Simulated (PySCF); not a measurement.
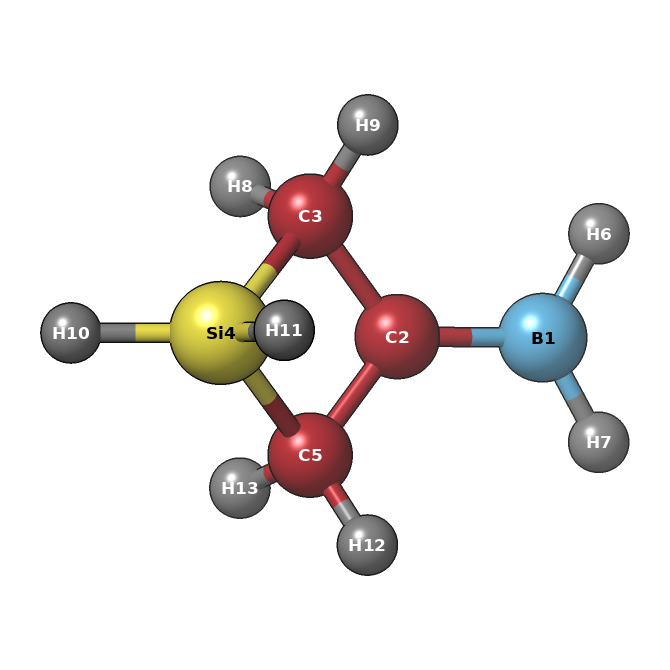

State: neutral, doublet. Computed geometry: GFN2-xTB optimisation. No frequency run is at hand to confirm it as a minimum. Level of theory: UKS B3LYP, pcH-1 on B C H Si, non-relativistic (PySCF 2.14.0). Fermi-contact and spin-dipolar terms alone, no spin-orbit part.

### Which nucleus has the largest dipolar (anisotropic) hyperfine coupling?

13C at C2: principal values −53.4, −52.9, 106.3 MHz.

List the isotropic and dipolar parts for the nuclei with the largest dipolar parts, one of each equivalent set.

| atom | isotope | a_iso (MHz) | dipolar part (MHz) |
| --- | --- | --- | --- |
| C2 | 13C | 40.0 | −53.4, −52.9, 106.3 |
| B1 | 11B | −3.9 | −16.8, −10.8, 27.6 |
| H6 | 1H | −15.7 | −9.2, −2.2, 11.4 |
| H8 | 1H | 115.9 | −4.5, −3.3, 7.9 |
| H9 | 1H | 29.2 | −4.3, −2.0, 6.3 |
| Si4 | 29Si | −82.4 | −5.4, 2.0, 3.4 |
| C3 | 13C | −20.1 | −3.2, −0.5, 3.6 |
| H11 | 1H | 6.3 | −2.0, −1.6, 3.6 |

The geometry is semi-empirical. Around B, Si such bond lengths and angles can be off by a tenth of an ångström or more and by several degrees, and values that hang on the shape move with them.

Cost: the PySCF run behind this (13 atoms in its input) took 42 s on one thread of Arm Neoverse V2, with a peak memory of 0.76 GiB. The host was shared, so the time is rough.
